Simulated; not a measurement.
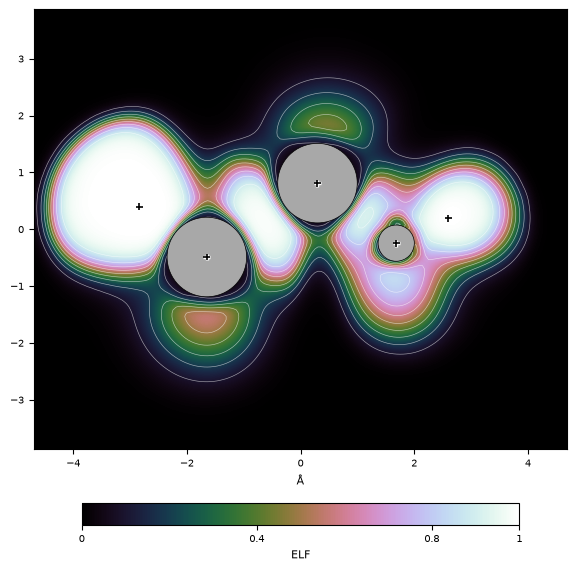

The electron localisation function on a plane through atoms (crosses mark nuclei in the plane; grey discs cover the cores).

The calculation used RKS PBE0-D4/def2-TZVPP.

Candidates:
A. H₇NSi₂···H₂···NH₃
B. H₅O₂Si···HS
C. CH₅B···C₂H₂

Question: Which candidate gave the map?

Answer: Candidate A: H₇NSi₂···H₂···NH₃ on the plane of atoms Si5, Si1 and N7, which holds Si, N and H. Si–N (1.74 Å): the ELF peaks at about 0.90 between the atoms, as expected for a polar covalent bond. Si–Si (2.34 Å): the ELF peaks at about 1 between the atoms, as expected for a shared electron pair.

Run times: 3 timed runs behind this (PBE0-D4/def2-TZVPP; inputs of 10 to 16 atoms) took 2 to 3 s of wall time each, on 4 to 8 threads of AMD EPYC 7R43 or Intel Xeon Platinum 8259CL. The hosts were shared, and the program was a development build.
